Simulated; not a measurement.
**Surface bands of K(111), 13 layers**

Aim: the slab bands of K(111), 13 layers, with their weight on the outer layers.

Program: an electronic-structure code. Level of theory: plane-wave DFT, PBE, built-in PAW. Results are calculated unless marked as measured.

## Step 1: Starting point

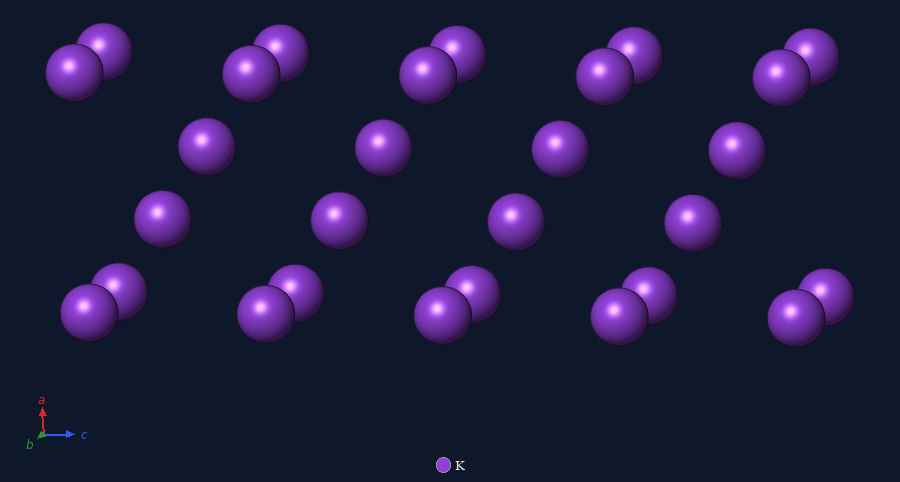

Start, viewed from the side, with the c axis across the page; potassium purple. Some periodic images of atoms are drawn too.

The cell holds 13 atoms: 13 K. Its edges and angles: a = 7.396 Å, b = 7.396 Å, c = 36.117 Å, α = 90.0°, β = 90.0°, γ = 60.0°. Vacuum lies along c.

## Step 2: Relaxation

The structure is relaxed first, because levels and dipoles at a surface follow the positions of the outer atoms.

File input.yaml:

```yaml
crystal:
  lattice:
    - [7.3963369312, 0.0, 0.0]
    - [3.6981684656, 6.4054156774, 0.0]
    - [0.0, 0.0, 36.1172514472]
  atoms:
    - { symbol: K, position: [0.0, 0.0, 0.2491883972] }
    - { symbol: K, position: [0.3333333333, 0.3333333333, 0.290990331] }
    - { symbol: K, position: [0.6666666667, 0.6666666667, 0.3327922648] }
    - { symbol: K, position: [0.0, 0.0, 0.3745941986] }
    - { symbol: K, position: [0.3333333333, 0.3333333333, 0.4163961324] }
    - { symbol: K, position: [0.6666666667, 0.6666666667, 0.4581980662] }
    - { symbol: K, position: [0.0, 0.0, 0.5] }
    - { symbol: K, position: [0.3333333333, 0.3333333333, 0.5418019338] }
    - { symbol: K, position: [0.6666666667, 0.6666666667, 0.5836038676] }
    - { symbol: K, position: [0.0, 0.0, 0.6254058014] }
    - { symbol: K, position: [0.3333333333, 0.3333333333, 0.6672077352] }
    - { symbol: K, position: [0.6666666667, 0.6666666667, 0.709009669] }
    - { symbol: K, position: [0.0, 0.0, 0.7508116028] }
kpoints:
  mp_grid: { grid: [6, 6, 1] }
hamiltonian:
  xc: pbe
scf:
  occupations: { method: fermi_dirac, width: 0.1 }
  convergence: { dr2_threshold: 1.0e-08 }
efield:
  axis: 3
  dipole_correction: true
  ramp_position: 0.97
  ramp_width: 0.06
relax:
  f_tol: 0.01
  max_steps: 60
  constraints: [{ sites: [3, 4, 5, 6, 7, 8, 9] }]
output:
  write_potential: true
  write_density: true
  volumetric_format: npy
```

Launch:

```sh
$ dft run input.yaml --threads 4 --pin off --max-ram 6144MiB --backend cpu --events-out ev --progress --plain --runs-dir out
```

Numbers of over 12 decimals in the logs are rounded to 6 here.

Log:

```text
Engine: dft, x86_64-unknown-linux-gnu
Pseudopotentials: kind: paw
Pseudopotential: K, paw, valence charge 9, recommended cutoff 420 eV (normal), K.paw
Functional definition: PBE
  parameter kappa = 0.804
  parameter beta = 0.066725
  exchange = pbe_x(kappa = kappa, mu = beta*pi^2/3)
  correlation = pbe_c(beta = beta)
Crystal: 13 atoms, lattice volume = 1711.113 Å³
Basis set: ecut = 420 eV, 33589 PW (Γ), exchange–correlation on 100×100×486 points (8 copies of the dense FFT grid, shifted against one another)
Bands: 72, of which v1, the nominal top of the filled ones, is band 59 counted from 1 (58 counted from 0)
Symmetry: 6 space group operations
k-points: 7 of 36 (time reversal used)
Non-local potential: K, projectors of the file, l = 0: 3, l = 1: 2, l = 2: 2
PAW form: soft (Blöchl's): semilocal exchange-correlation on the pseudo side does not see the compensation charge
PAW one-centre angular grid: K, 110 points (default); XC on 64 Gauss nodes
Initial density: superposition of atomic densities (neutral atoms: chi_scale 0, normalization atom), corrected by the library's trained network
Initial wavefunctions: pseudopotential atomic-orbital guess
Functional: x = pbe(κ = 0.804, μ = 0.219515), c = pbe(β = 0.066725)
SCF iter   1: F=—  HF=-19990.623726 eV  |F-HF|=—  |Δ(HF+E_count)|=         —  Δρ=1.03e-3  dr2=1.58e0  ethr=1.77e-3  p=0.000 e·Å  D=9.03e-14 V/Å  ΔV_dip=-0.00 eV  dr2_dipole=1.52e-7  V_vac-E_F(+/−)=1.93/1.93 eV  ⟨swp⟩=17.3  Hψ=2990  notcnv=0
efield: sawtooth ramp at fractional position 0.9700 (set: `efield.ramp_position`, or a place that a band, a saddle search or an elastic batch's reference lends), width 0.0600; the density the first Hamiltonian is built on has a dipole p = 0.000 e·Å; the dipole correction subtracts the counter field D = 9.03e-14 V/Å, which shifts the + side's vacuum level by -0.00 eV against the − side's; the planar-averaged density in the ramp window peaks in size at 8.3e-7 e/Å³
preconditioner: auto → LDOS  [metal: Δε(μ)=0.006 eV  Ē_g=1.722 eV  σ=0.100 eV  W_gap=0.02  n_scr=152 (ndim 8)  ℏωp=3.2 eV  f_vac=0.416  D(μ)=10.68/eV (n_scr^D=42)  β→1.0]
SCF iter   2: F=—  HF=-19990.555705 eV  |F-HF|=—  |Δ(HF+E_count)|=   6.80e-2  Δρ=5.66e-4  dr2=1.16e-2  ethr=1.35e-3  p=-0.000 e·Å  D=-6.67e-6 V/Å  ΔV_dip=0.00 eV  dr2_dipole=1.38e-7  V_vac-E_F(+/−)=2.19/2.19 eV  ⟨swp⟩=3.3  Hψ=612  notcnv=0
SCF iter   3: F=—  HF=-19990.556591 eV  |F-HF|=—  |Δ(HF+E_count)|=   8.86e-4  Δρ=5.70e-4  dr2=7.52e-3  ethr=9.89e-6  p=0.000 e·Å  D=1.50e-6 V/Å  ΔV_dip=-0.00 eV  dr2_dipole=1.99e-9  V_vac-E_F(+/−)=2.20/2.20 eV  ⟨swp⟩=2.6  Hψ=944  notcnv=0
SCF iter   4: F=—  HF=-19990.554648 eV  |F-HF|=—  |Δ(HF+E_count)|=   1.94e-3  Δρ=3.16e-5  dr2=1.14e-4  ethr=6.42e-6  p=0.000 e·Å  D=2.63e-7 V/Å  ΔV_dip=-0.00 eV  dr2_dipole=8.16e-11  V_vac-E_F(+/−)=2.21/2.21 eV  ⟨swp⟩=2.0  Hψ=819  notcnv=0
SCF iter   5: F=—  HF=-19990.554664 eV  |F-HF|=—  |Δ(HF+E_count)|=   1.66e-5  Δρ=1.38e-5  dr2=8.86e-6  ethr=9.73e-8  p=-0.000 e·Å  D=-3.56e-9 V/Å  ΔV_dip=0.00 eV  dr2_dipole=2.36e-10  V_vac-E_F(+/−)=2.23/2.23 eV  ⟨swp⟩=3.1  Hψ=901  notcnv=0
SCF iter   6: F=—  HF=-19990.554906 eV  |F-HF|=—  |Δ(HF+E_count)|=   2.42e-4  Δρ=6.46e-6  dr2=1.05e-6  ethr=7.58e-9  p=0.000 e·Å  D=3.08e-8 V/Å  ΔV_dip=-0.00 eV  dr2_dipole=3.45e-15  V_vac-E_F(+/−)=2.23/2.23 eV  ⟨swp⟩=2.4  Hψ=849  notcnv=0
SCF iter   7: F=—  HF=-19990.554906 eV  |F-HF|=—  |Δ(HF+E_count)|=   2.91e-8  Δρ=2.05e-6  dr2=1.27e-7  ethr=8.97e-10  p=0.000 e·Å  D=2.53e-8 V/Å  ΔV_dip=-0.00 eV  dr2_dipole=2.27e-12  V_vac-E_F(+/−)=2.23/2.23 eV  ⟨swp⟩=2.3  Hψ=856  notcnv=0
SCF iter   8: F=—  HF=-19990.554906 eV  |F-HF|=—  |Δ(HF+E_count)|=   1.93e-8  Δρ=6.36e-7  dr2=2.05e-8  ethr=1.08e-10  p=0.000 e·Å  D=4.60e-9 V/Å  ΔV_dip=-0.00 eV  dr2_dipole=1.76e-13  V_vac-E_F(+/−)=2.23/2.23 eV  ⟨swp⟩=3.0  Hψ=1063  notcnv=0
SCF iter   9: F=-19990.554906 eV  HF=-19990.554906 eV  |F-HF|=4.33e-10  |Δ(HF+E_count)|=   9.55e-9  Δρ=2.52e-7  dr2=1.51e-9  ethr=8.55e-12  p=0.000 e·Å  D=3.71e-9 V/Å  ΔV_dip=-0.00 eV  dr2_dipole=1.22e-13  V_vac-E_F(+/−)=2.23/2.23 eV  ⟨swp⟩=10.7  Hψ=3215  notcnv=0
SCF 1 converged in 9 iterations: F = -19990.554906 eV  dr2 = 1.51e-9
  greatest PAW one-centre occupation: 0.988 electrons in one spin orbital (limit 2), on the K atom at site 1 (counted from 0), in its partial waves of l = 0
relax step   1: F+E_penalty+E_count = -19990.55490633 eV  Δ(F+E_penalty+E_count) = +0.000e0 eV  max|allowed force component| = 6.112e-2 eV/Å  Δτ_max = 0.0000 Å  (9 SCF iters, accepted)
Initial density: handed on by an earlier stage of this run
Initial wavefunctions: those handed on with the density
iter 1 solved again at ethr=7.24e-8 eV; its pass at ethr=3.10e-3 eV (dr2=8.47e-5 eV) is discarded
SCF iter   1: F=—  HF=-19990.556998 eV  |F-HF|=—  |Δ(HF+E_count)|=         —  Δρ=1.95e-5  dr2=1.12e-4  ethr=7.24e-8  p=0.000 e·Å  D=3.71e-9 V/Å  ΔV_dip=-0.00 eV  dr2_dipole=5.74e-14  V_vac-E_F(+/−)=2.23/2.23 eV  ⟨swp⟩=3.0  Hψ=1416  notcnv=0
efield: sawtooth ramp at fractional position 0.9700 (set: `efield.ramp_position`, or a place that a band, a saddle search or an elastic batch's reference lends), width 0.0600; the density the first Hamiltonian is built on has a dipole p = 0.000 e·Å; the dipole correction subtracts the counter field D = 3.71e-9 V/Å, which shifts the + side's vacuum level by -0.00 eV against the − side's; the planar-averaged density in the ramp window peaks in size at 1.1e-6 e/Å³
preconditioner: auto → LDOS  [metal: Δε(μ)=0.072 eV  Ē_g=1.752 eV  σ=0.100 eV  W_gap=0.18  n_scr=152 (ndim 8)  ℏωp=3.2 eV  f_vac=0.414  D(μ)=10.95/eV (n_scr^D=42)  β→1.0]
SCF iter   2: F=—  HF=-19990.556996 eV  |F-HF|=—  |Δ(HF+E_count)|=   1.38e-6  Δρ=1.25e-5  dr2=6.44e-6  ethr=7.24e-8  p=-0.000 e·Å  D=-1.09e-8 V/Å  ΔV_dip=0.00 eV  dr2_dipole=1.25e-13  V_vac-E_F(+/−)=2.23/2.23 eV  ⟨swp⟩=2.0  Hψ=545  notcnv=0
SCF iter   3: F=—  HF=-19990.557251 eV  |F-HF|=—  |Δ(HF+E_count)|=   2.54e-4  Δρ=1.27e-5  dr2=2.67e-6  ethr=5.50e-9  p=0.000 e·Å  D=3.23e-9 V/Å  ΔV_dip=-0.00 eV  dr2_dipole=3.20e-13  V_vac-E_F(+/−)=2.23/2.23 eV  ⟨swp⟩=2.0  Hψ=901  notcnv=0
SCF iter   4: F=—  HF=-19990.557250 eV  |F-HF|=—  |Δ(HF+E_count)|=   9.69e-7  Δρ=1.13e-6  dr2=9.49e-8  ethr=2.28e-9  p=-0.000 e·Å  D=-7.22e-10 V/Å  ΔV_dip=0.00 eV  dr2_dipole=6.31e-15  V_vac-E_F(+/−)=2.23/2.23 eV  ⟨swp⟩=2.0  Hψ=864  notcnv=0
[...]
SCF iter   6: F=—  HF=-19990.568581 eV  |F-HF|=—  |Δ(HF+E_count)|=   5.25e-8  Δρ=9.74e-7  dr2=4.15e-8  ethr=4.74e-10  p=-0.000 e·Å  D=-1.88e-9 V/Å  ΔV_dip=0.00 eV  dr2_dipole=4.10e-13  V_vac-E_F(+/−)=2.23/2.23 eV  ⟨swp⟩=2.0  Hψ=937  notcnv=0
SCF iter   7: F=-19990.568581 eV  HF=-19990.568581 eV  |F-HF|=1.46e-10  |Δ(HF+E_count)|=   1.23e-9  Δρ=3.39e-7  dr2=5.84e-9  ethr=8.55e-12  p=0.000 e·Å  D=2.63e-9 V/Å  ΔV_dip=-0.00 eV  dr2_dipole=8.26e-14  V_vac-E_F(+/−)=2.23/2.23 eV  ⟨swp⟩=10.7  Hψ=3220  notcnv=0
SCF 3 converged in 7 iterations: F = -19990.568581 eV  dr2 = 5.84e-9
relax step   3: F+E_penalty+E_count = -19990.56858105 eV  Δ(F+E_penalty+E_count) = -1.133e-2 eV  max|allowed force component| = 4.284e-3 eV/Å  Δτ_max = 0.1738 Å  (7 SCF iters, accepted)
SCF iter   1: F=—  HF=-19990.568521 eV  |F-HF|=—  |Δ(HF+E_count)|=         —  Δρ=5.03e-5  dr2=3.85e-4  ethr=1.81e-6  p=0.000 e·Å  D=2.63e-9 V/Å  ΔV_dip=-0.00 eV  dr2_dipole=8.03e-13  V_vac-E_F(+/−)=2.23/2.23 eV  ⟨swp⟩=3.4  Hψ=1135  notcnv=0
efield: sawtooth ramp at fractional position 0.9700 (set: `efield.ramp_position`, or a place that a band, a saddle search or an elastic batch's reference lends), width 0.0600; the density the first Hamiltonian is built on has a dipole p = 0.000 e·Å; the dipole correction subtracts the counter field D = 2.63e-9 V/Å, which shifts the + side's vacuum level by -0.00 eV against the − side's; the planar-averaged density in the ramp window peaks in size at 9.7e-7 e/Å³
preconditioner: auto → LDOS  [metal: Δε(μ)=0.057 eV  Ē_g=1.754 eV  σ=0.100 eV  W_gap=0.14  n_scr=152 (ndim 8)  ℏωp=3.2 eV  f_vac=0.415  D(μ)=10.87/eV (n_scr^D=42)  β→1.0]
SCF iter   2: F=—  HF=-19990.568518 eV  |F-HF|=—  |Δ(HF+E_count)|=   3.67e-6  Δρ=2.79e-5  dr2=1.56e-4  ethr=3.29e-7  p=-0.000 e·Å  D=-4.24e-8 V/Å  ΔV_dip=0.00 eV  dr2_dipole=9.56e-13  V_vac-E_F(+/−)=2.24/2.24 eV  ⟨swp⟩=1.7  Hψ=593  notcnv=0
SCF iter   3: F=—  HF=-19990.568517 eV  |F-HF|=—  |Δ(HF+E_count)|=   9.14e-7  Δρ=2.30e-5  dr2=1.02e-5  ethr=1.33e-7  p=-0.000 e·Å  D=-1.42e-8 V/Å  ΔV_dip=0.00 eV  dr2_dipole=3.69e-14  V_vac-E_F(+/−)=2.24/2.24 eV  ⟨swp⟩=2.0  Hψ=684  notcnv=0
SCF iter   4: F=—  HF=-19990.568732 eV  |F-HF|=—  |Δ(HF+E_count)|=   2.15e-4  Δρ=6.08e-6  dr2=1.25e-6  ethr=8.71e-9  p=-0.000 e·Å  D=-2.26e-8 V/Å  ΔV_dip=0.00 eV  dr2_dipole=7.94e-14  V_vac-E_F(+/−)=2.23/2.23 eV  ⟨swp⟩=2.0  Hψ=943  notcnv=0
SCF iter   5: F=—  HF=-19990.568731 eV  |F-HF|=—  |Δ(HF+E_count)|=   1.63e-7  Δρ=1.36e-6  dr2=1.76e-7  ethr=1.07e-9  p=-0.000 e·Å  D=-7.71e-9 V/Å  ΔV_dip=0.00 eV  dr2_dipole=5.32e-14  V_vac-E_F(+/−)=2.23/2.23 eV  ⟨swp⟩=2.0  Hψ=840  notcnv=0
SCF iter   6: F=—  HF=-19990.568731 eV  |F-HF|=—  |Δ(HF+E_count)|=   3.43e-8  Δρ=6.47e-7  dr2=1.83e-8  ethr=1.51e-10  p=-0.000 e·Å  D=-1.34e-9 V/Å  ΔV_dip=0.00 eV  dr2_dipole=1.78e-14  V_vac-E_F(+/−)=2.23/2.23 eV  ⟨swp⟩=2.1  Hψ=865  notcnv=0
SCF iter   7: F=-19990.568731 eV  HF=-19990.568731 eV  |F-HF|=3.67e-10  |Δ(HF+E_count)|=  3.60e-10  Δρ=1.04e-7  dr2=8.34e-10  ethr=8.55e-12  p=0.000 e·Å  D=1.15e-9 V/Å  ΔV_dip=-0.00 eV  dr2_dipole=3.27e-15  V_vac-E_F(+/−)=2.23/2.23 eV  ⟨swp⟩=10.3  Hψ=2839  notcnv=0
SCF 4 converged in 7 iterations: F = -19990.568731 eV  dr2 = 8.34e-10
relax step   4: F+E_penalty+E_count = -19990.56873142 eV  Δ(F+E_penalty+E_count) = -1.504e-4 eV  max|allowed force component| = 1.177e-3 eV/Å  Δτ_max = 0.0235 Å  (7 SCF iters, accepted)
NSCF: frozen V_eff on 7 k-points
the band table was solved once a step of the walk had ended and its energy, with any forces and stress, was formed, with the checks that follow a solve (2575 applications of the Hamiltonian). They found nothing against the state; the energy, forces and stress were not computed again (output.eigenvalues in the input reference)
WARN: The output density's exchange-correlation potential varies sharply where the density is thin. Do not read a vacuum level from v_tot or v_xc, or from such a field of the output density. On a cell that repeats whose density bears no net charge and no dipole along the vacuum's axis use v_es (v_loc + v_h of the components); under efield.dipole_correction with no amplitude use v_es + v_field, which holds any externa [...]
SCF converged after 7 iterations
Free energy (F): -19990.568731 eV
Harris-Foulkes:  -19990.568731 eV  (|F-HF|=3.67e-10)
Internal energy: -19990.212310 eV  (E = F + TS)
E sigma→0 (E₀):  -19990.390521 eV
Entropy (-TS):   -0.356422 eV (-27.417 meV/atom)
Fermi energy:    0.035122 eV
Dipole field:    D = 0.000000 V/Å  (p = 0.000000 e·Å, saw-weighted, corrected)
Work function:   Φ+ = 2.2340 eV   Φ− = 2.2340 eV
Levels:          The Fermi level and band energies are counted from a zero that moves with the ramp; work functions are not
--- Per-component energies (eV) ---
  E_band       = -2066.947889
  E_kinetic    = 3278.249999
  E_local      = -42398.840005  (includes V_loc(G=0)·N_el)
  E_nonlocal   = 168.395200
  E_hartree    = 19689.780936
  E_xc         = -1738.170354
  E_vxc        = -2118.610927  (∫ρ·V_xc dr)
  E_paw        = -10164.056271  (= ΣΔE_a)
  E_vpaw       = -375.705673  (= ΣTr[D̂ρ^β])
  E_aug_tail   = -0.000043  (compensation charges beyond the density's cutoff)
  E_efield     = 0.000000  (sawtooth field / dipole correction)
  E_vefield    = 0.000000  (∫n·V_field dr)
  E_ewald      = 11174.428228
  E_smearing   = -0.356422  (= −TS)
  E_closure    = -0.000000  (closes the sum)
  Σ components = -19990.568731   (vs F -19990.568731, Δ=0.00e0)
--- Forces (eV/Å), atoms counted from 1 ---
  atom   1  K      0.00000000    -0.00000000     0.00083243
  atom   2  K     -0.00000000    -0.00000000     0.00117707
  atom   3  K      0.00000000     0.00000000     0.00005907
  atom   4  K     -0.00000000     0.00000000    -0.01324577
  atom   5  K      0.00000000     0.00000000    -0.00035273
  atom   6  K      0.00000000     0.00000000    -0.02707797
  atom   7  K      0.00000000     0.00000000     0.00000005
  atom   8  K     -0.00000000    -0.00000000     0.02707798
  atom   9  K      0.00000000    -0.00000000     0.00035263
  atom  10  K     -0.00000000    -0.00000000     0.01324561
  atom  11  K      0.00000000    -0.00000000    -0.00005902
  atom  12  K     -0.00000000     0.00000000    -0.00117698
  atom  13  K     -0.00000000     0.00000000    -0.00083237
  max |Σ_I F_I| component: 1.01e-8 eV/Å
--- Band table (eV; the first three rows and the last of 7) ---
  k-point 0: bands = [... 55 lower, -0.9006, -0.2844, 0.3282, 0.9111, 1.2855, 1.2855, 1.2971, 1.2971, ... 9 higher]
  k-point 1: bands = [... 55 lower, -0.7953, -0.1884, 0.4162, 0.5156, 0.6981, 0.9710, 0.9959, 1.0083, ... 9 higher]
  k-point 2: bands = [... 55 lower, -0.4875, -0.3317, -0.1212, 0.0858, 0.2205, 0.6110, 0.6956, 0.7482, ... 9 higher]
  k-point 6: bands = [... 55 lower, -0.5706, -0.5015, -0.5015, -0.2400, -0.1401, -0.1401, 0.2309, 0.3524, ... 9 higher]
--- Relaxed structure (4 steps of the walk, 4 accepted, 0 SCFs on fresh bases) ---
  F+E_penalty+E_count = -19990.56873142 eV   max|allowed force component| = 1.177e-3 eV/Å
  atoms:
    - { symbol: K, position: [0, 0, 0.250139] }
    - { symbol: K, position: [0.333333, 0.333333, 0.291645] }
    - { symbol: K, position: [0.666667, 0.666667, 0.326793] }
    - { symbol: K, position: [0.0, 0.0, 0.3745941986] }
    - { symbol: K, position: [0.333333, 0.333333, 0.4163961324] }
    - { symbol: K, position: [0.666667, 0.666667, 0.4581980662] }
    - { symbol: K, position: [0.0, 0.0, 0.500000] }
    - { symbol: K, position: [0.333333, 0.333333, 0.5418019338] }
    - { symbol: K, position: [0.666667, 0.666667, 0.5836038676] }
    - { symbol: K, position: [0.0, 0.0, 0.6254058014] }
    - { symbol: K, position: [0.333333, 0.333333, 0.673207] }
    - { symbol: K, position: [0.666667, 0.666667, 0.708355] }
    - { symbol: K, position: [0, 0, 0.749861] }
```

Elapsed: 38 s, on 4 threads of Intel Xeon 6975P-C (Granite Rapids), shared host; peak memory 2.7 GiB.

Step by step:

```csv
step,energy less that of the first step (eV),largest force component (eV/Å)
1,0.0000,0.0611
2,-0.0023,0.0553
3,-0.0137,0.0043
4,-0.0138,0.0012
```

The run keeps the 6 symmetry operations that it works with, so distortions that break them were not tested.

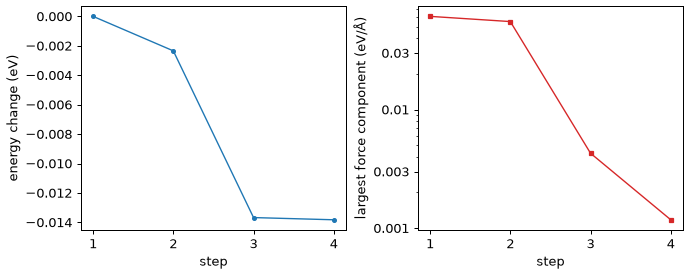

Energy and largest force along the relaxation.

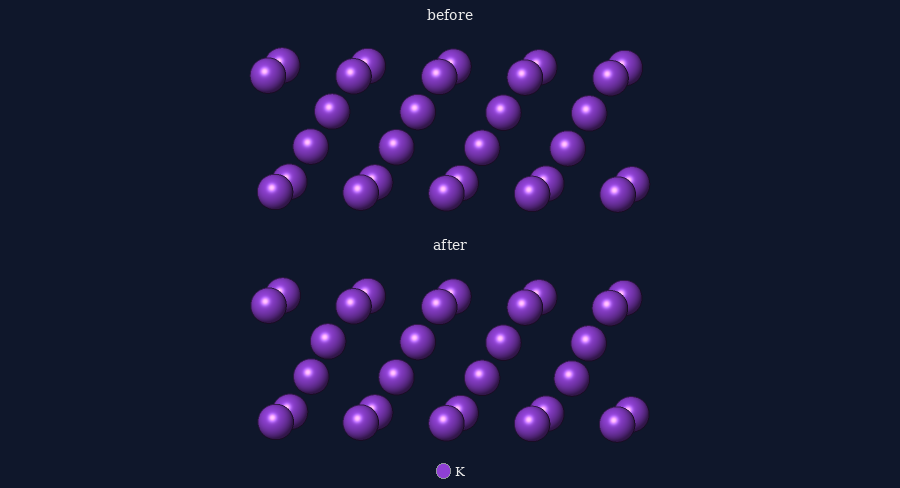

The structure before and after the relaxation, drawn at the same scale.

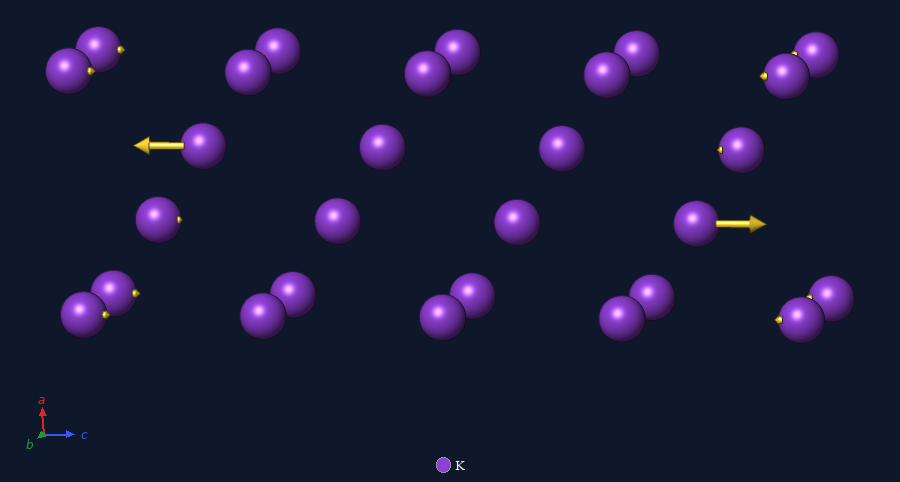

Displacements in the relaxation, exaggerated; the longest in the cell stands for 0.22 Å. Some periodic images of atoms are drawn too.

The atoms that moved most (Å):

```csv
atom,dx,dy,dz,length
K3,0.000,0.000,-0.217,0.217
K11,0.000,0.000,0.217,0.217
K13,0.000,0.000,-0.034,0.034
K1,0.000,0.000,0.034,0.034
K12,0.000,0.000,-0.024,0.024
K2,0.000,0.000,0.024,0.024
```

This step gave:

| Quantity | Value |
| --- | --- |
| energy at zero smearing | -19990.3905 eV |
| work function, upper face | 2.234 eV |

The relaxation took 4 steps and lowered the energy by 0.014 eV; the largest force on the free atoms ends at 0.0012 eV/Å.

The work function of the upper face is 2.23 eV.

(Part 1 of 2 ends here.)

[Logs are printed without paths, hosts, clocks, repeated set-up lines and the standing remarks that a program may print on its own settings, such as how far it seeks lower states.]

[Hosts, paths, dates, database ids (printed as entryN), source tags and the programs' standing remarks are cut or masked in the printed files.]

[Maps of the electrostatic potential energy from the program leave out the sawtooth potential of an applied field or a dipole correction, so their vacuum need not be flat; planar profiles and work functions include it.]
